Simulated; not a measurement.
# Pr4ScC: what a guessed cell relaxes into

Where does this trial cell of Pr4ScC go when cell and atoms are let free?

Computed with an electronic-structure code (DFT PBE, scalar-relativistic, plane waves, PAW; 4f electrons in the core of a trivalent norm-conserving potential, unless a step's input says otherwise).

## 1. Starting point

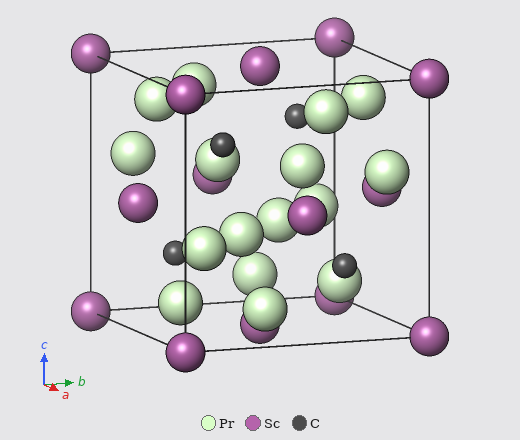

The starting structure, seen slightly off an axis (praseodymium light green, scandium pink, carbon dark grey). Atoms on the faces are drawn again on the opposite ones. The cell drawn here is the conventional one.

Structure file:

```
CELL_PARAMETERS angstrom
0.00000 4.34593 4.34593
4.34593 0.00000 4.34593
4.34593 4.34593 0.00000
ATOMIC_POSITIONS crystal
Pr 0.37500 0.37500 0.87500
Pr 0.37500 0.87500 0.37500
Pr 0.87500 0.37500 0.37500
Pr 0.37500 0.37500 0.37500
Sc 0.00000 0.00000 0.00000
C 0.75000 0.75000 0.75000
```

The cell is invented: species swapped into a database cell of ZrZnNi4 (F-43m, No. 216), with Sc on the Zr sites, C on the Zn sites and Pr on the Ni sites. Lengths come from tabulated atomic sizes and are only a guess.

## 2. The guess as it stands, on a coarse mesh

input.yaml

```yaml
crystal:
  lattice:
    - [0.0, 4.34592574, 4.34592574]
    - [4.34592574, 0.0, 4.34592574]
    - [4.34592574, 4.34592574, 0.0]
  atoms:
    - { symbol: Pr, position: [0.375, 0.375, 0.875] }
    - { symbol: Pr, position: [0.375, 0.875, 0.375] }
    - { symbol: Pr, position: [0.875, 0.375, 0.375] }
    - { symbol: Pr, position: [0.375, 0.375, 0.375] }
    - { symbol: Sc, position: [0.0, 0.0, 0.0] }
    - { symbol: C, position: [0.75, 0.75, 0.75] }
basis:
  ecutwfc: 660
kpoints:
  mp_grid: { grid: [4, 4, 4] }
hamiltonian:
  xc: pbe
  pseudopotentials:
    kind: paw
    paw: { Pr: "pseudopotentials/pbe/nc/lanthanide_3plus/Pr.nc.paw" }
scf:
  occupations: { method: gaussian, width: 0.1 }
  lower_state_search: "off"
output:
  forces: true
  stress: true
  eigenvalues: true
```

Command:

```
> dft run input.yaml --threads 1 --pin off --max-ram 2560MiB --backend cpu --events-out ev --progress --plain --runs-dir out
```

Log, cut to the lines that bear on the results:

```text
[...]
SCF converged after 10 iterations
Free energy (F): -6388.380379 eV
[...]
E sigma→0 (E₀):  -6388.357170 eV
Entropy (-TS):   -0.046418 eV (-7.736 meV/atom)
Fermi energy:    11.072718 eV
[...]
--- Forces (eV/Å), atoms counted from 1 ---
  atom   1  Pr    -0.03858233    -0.03858233     0.03858233
  atom   2  Pr    -0.03858233     0.03858233    -0.03858233
  atom   3  Pr     0.03858233    -0.03858233    -0.03858233
  atom   4  Pr     0.03858233     0.03858233     0.03858233
  atom   5  Sc    -0.00000000     0.00000000     0.00000000
  atom   6  C     -0.00000000     0.00000000    -0.00000000
[...]
--- Stress (GPa, compression-positive) ---
        5.183062       0.000000      -0.000000
        0.000000       5.183062       0.000000
       -0.000000       0.000000       5.183062
  P = ⅓ Tr σ = 5.1831 GPa (51.831 kbar)
--- Band table (eV; the first three rows and the last of 8) ---
[...]
```

Wall time 7 s (1 thread of Arm Neoverse V2, shared host); peak memory 0.44 GiB.

The probe gives pressure 5.2 GPa, largest force 0.07 eV/Å, gap on this mesh none (metal). A cheap, loose relaxation comes first.

[end of part 1 of 4]
